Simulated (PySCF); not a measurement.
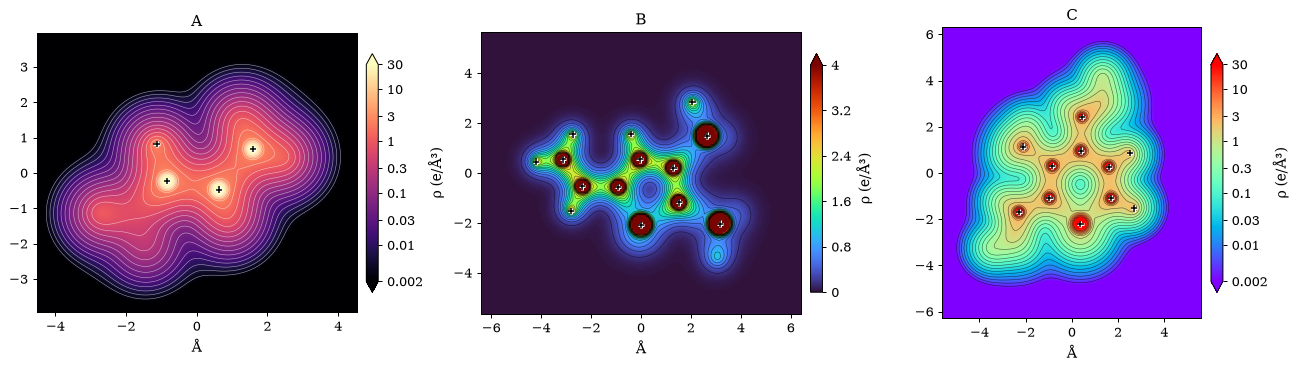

The electron density of 3 systems, each on a plane through atoms (crosses mark nuclei in the plane).

The calculation used PySCF, PBE0/pcSseg-1, SCF density, gas phase, non-relativistic.

System 1: C6H10PSi2 (SMILES C=Cc1cc([SiH3])c([SiH3])[p-]1) (charge −1), the plane of atoms C5, C4 and H13. Geometry: GFN2-xTB.

```xyz
19

C     3.8096   -0.0111   -0.4316
C     2.8108    0.8436   -0.6722
C     1.4144    0.6318   -0.4233
C     0.8195   -0.5140    0.1008
C    -0.5666   -0.4332    0.2367
Si   -1.5895   -1.8170    0.9175
C    -1.0714    0.8160   -0.1927
Si   -2.8530    1.3193   -0.1984
P     0.2026    1.8739   -0.7672
H     3.6411   -0.9867   -0.0058
H     4.8370    0.2357   -0.6553
H     3.0530    1.8124   -1.1020
H     1.3816   -1.3957    0.3770
H    -0.7489   -2.9960    1.2064
H    -2.2742   -1.5065    2.1907
H    -2.6491   -2.2948    0.0056
H    -3.6565    0.6841   -1.2688
H    -3.5528    0.9776    1.0578
H    -3.0175    2.7699   -0.3829
```

System 2: C10H11P, the plane of atoms P6, C5 and H16. Geometry: GFN2-xTB.

```xyz
22

C    -3.4376   -0.5257    0.3055
C    -2.2526   -0.8334   -0.2026
C    -1.1184    0.0940   -0.2847
C    -1.3827    1.4140   -0.6502
C    -0.4223    2.3862   -0.7963
P     1.2813    2.1355   -0.6361
C     1.3112    0.4415   -0.1838
C     2.6495   -0.1252   -0.0033
C     3.6819    0.5500    0.4837
C     0.1821   -0.3619   -0.0257
C     0.3646   -1.7643    0.4940
H    -3.6372    0.4377    0.7453
H    -4.2486   -1.2340    0.3208
H    -2.0874   -1.8231   -0.6094
H    -2.4146    1.6790   -0.8423
H    -0.7360    3.3860   -1.0709
H     2.7826   -1.1528   -0.3171
H     3.5773    1.5693    0.8206
H     4.6602    0.1094    0.5725
H     1.1968   -1.8072    1.1924
H     0.5687   -2.4546   -0.3261
H    -0.5292   -2.1011    1.0127
```

System 3: C4H8S, the plane of atoms C4, C2 and H9. Geometry: PBE0-D3(BJ)/def2-SVP.

```xyz
13

C     1.8549    0.4765    0.4591
C     0.6601   -0.3954    0.1933
S     0.3590   -0.9525   -1.5142
C    -0.5714    0.1602   -0.4127
C    -1.9322   -0.2719    0.0564
H     1.7568    0.9770    1.4372
H     1.9560    1.2454   -0.3208
H     2.7823   -0.1149    0.4743
H     0.4955   -1.1903    0.9326
H    -0.5026    1.2124   -0.7188
H    -1.9262   -1.3339    0.3419
H    -2.6852   -0.1374   -0.7341
H    -2.2467    0.3261    0.9282
```

Match each panel to its system.

Panel A is system 3, C4H8S: the plane holds C and H. C–C (1.48 Å): ρ is about 1.7 e/Å³ halfway. Panel B is system 1, C6H10PSi2: the plane holds C, Si, P and H. C–C (1.34 Å): ρ is about 2.3 e/Å³ halfway. Panel C is system 2, C10H11P: the plane holds C, P and H. C–P (1.73 Å): the density is about 1.3 e/Å³ at the midpoint.

Timing: 3 timed runs behind this (PBE0/pcSseg-1 NMR shielding; inputs of 13 to 22 atoms) took 14 to 63 s of wall time each, on one thread of Arm Neoverse V1 or Arm Neoverse V2. The hosts were shared with other jobs, which can slow a run.
